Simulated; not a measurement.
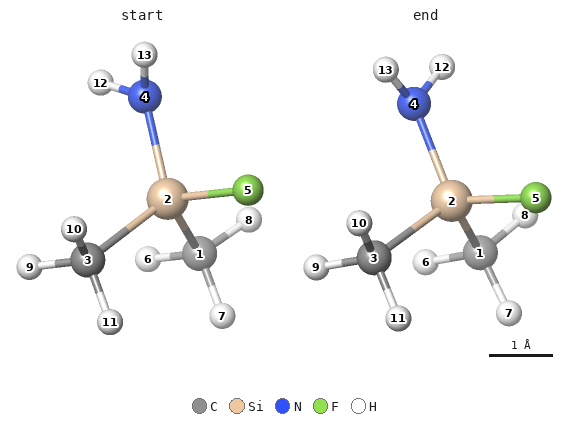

The structure of C2H8FNSi before (left) and after (right) a relaxation, at one scale.

Style: ball-and-stick. Shown from a free direction.

The start comes from GFN2-xTB.

Computed with RKS PBE0-D4/def2-TZVP.

The input:
```yaml
crystal:
  periodic: [false, false, false]
  atoms:
    - {symbol: C, position_ang: [-1.649520, 0.088930, -0.564370]}
    - {symbol: Si, position_ang: [0.192740, 0.325510, -0.205050]}
    - {symbol: C, position_ang: [1.124640, -1.323920, -0.042740]}
    - {symbol: N, position_ang: [0.371670, 1.465880, 1.071420]}
    - {symbol: F, position_ang: [0.886150, 1.093410, -1.456320]}
    - {symbol: H, position_ang: [-2.160640, -0.397560, 0.260120]}
    - {symbol: H, position_ang: [-1.800460, -0.521910, -1.449100]}
    - {symbol: H, position_ang: [-2.134480, 1.044490, -0.736300]}
    - {symbol: H, position_ang: [0.775420, -1.904880, 0.805730]}
    - {symbol: H, position_ang: [2.189830, -1.155310, 0.092200]}
    - {symbol: H, position_ang: [1.004750, -1.938590, -0.929940]}
    - {symbol: H, position_ang: [-0.061040, 1.300620, 1.963110]}
    - {symbol: H, position_ang: [1.260940, 1.923330, 1.191230]}
basis:
  gaussian: {orbitals: def2-TZVP}
hamiltonian: {xc: pbe0, dispersion: d4}
relax: {f_tol: 0.005, max_steps: 150}
```

**Describe what moved and what it gained.**

H12 moves most after the best rigid fit: 0.96 Å. By element the largest moves are H 0.96 Å, N 0.26 Å, F 0.17 Å, C 0.06 Å, Si 0.03 Å. Near-neighbour distances that change, for instance: Si2–C3 1.901 → 1.856 Å, C1–Si2 1.892 → 1.856 Å, Si2–N4 1.721 → 1.707 Å, Si2–F5 1.624 → 1.615 Å. Among the angles between lasting bonds that change: N4–Si2–F5 102.3° → 112.3°, C3–Si2–N4 117.4° → 108.9°, C1–Si2–F5 109.2° → 106.0°. The energy falls by 0.149 eV in 13 accepted moves (15 points after the start). The largest force component goes from 0.76 to 0.0022 eV/Å. The line search rejected the trial steps at points 4, 12 of the run, counted from 0. The run took roughly 2.8 core-minutes on a shared host.
